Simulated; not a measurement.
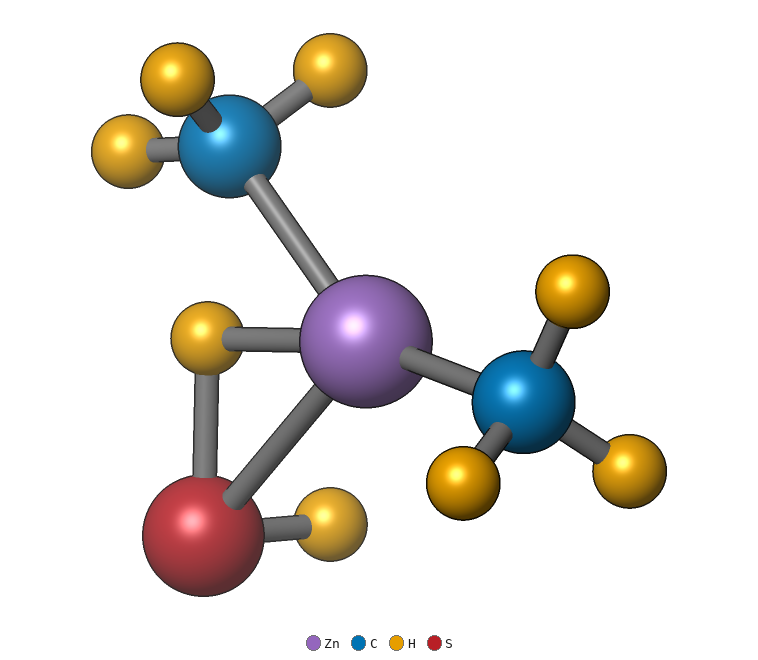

Geometry: start. Level of theory: RKS PBE0-D4/def2-SVP.

Predict the main results.

The species is C₂H₈SZn.
- dipole moment: 1.66 D

The PBE0-D4/def2-SVP run behind this (12 atoms in its input) needed 54 s of wall time on 8 threads of Arm Neoverse V2. The host was shared, and the program was a development build.
